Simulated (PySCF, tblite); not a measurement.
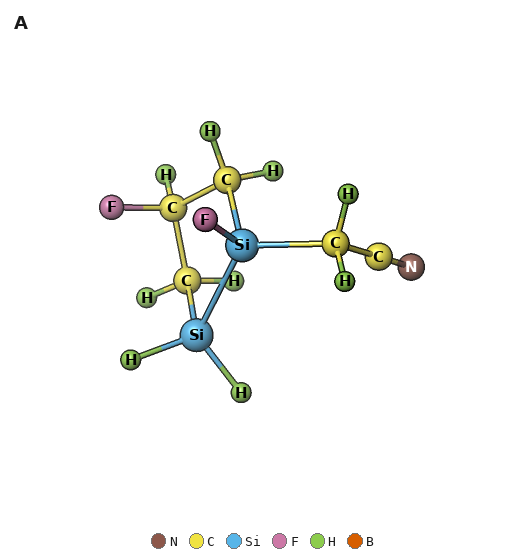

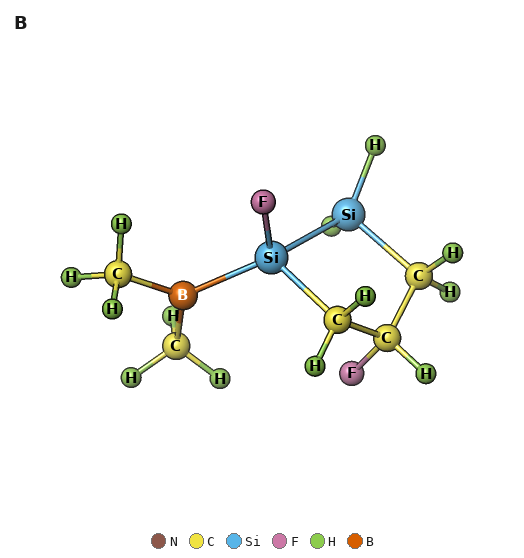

Two related species, optimised with GFN2-xTB; properties computed with PySCF 2.14.0. Both: charge 0, singlet.

Question: Identify both.

Answer: A is C5H9F2NSi2 (N#CC[Si@@]1(F)C[C@H](F)C[SiH2]1), B is C5H13BF2Si2 (CB(C)[Si@@]1(F)C[C@@H](F)C[SiH2]1).

Compare them. With PBE0/pcSseg-1: dipole moment (D), HOMO–LUMO gap (eV), HOMO energy (Kohn–Sham orbital) (eV).

| quantity | A | B |
| --- | --- | --- |
| dipole moment (D) | 0.71 | 0.88 |
| HOMO–LUMO gap (eV) | 7.44 | 5.69 |
| HOMO energy (Kohn–Sham orbital) (eV) | −8.21 | −7.44 |

Each is one conformer, and GFN2-xTB frequency runs at these geometries show minima.

The geometry is semi-empirical. Around B, Si such bond lengths and angles can be off by a tenth of an ångström or more and by several degrees, and values that hang on the shape move with them.

Time and hardware: 4 timed runs behind this (inputs of 19 to 23 atoms) needed 1 to 84 s of wall time each, on one thread of Arm Neoverse V1. The hosts were shared, so the times are rough.
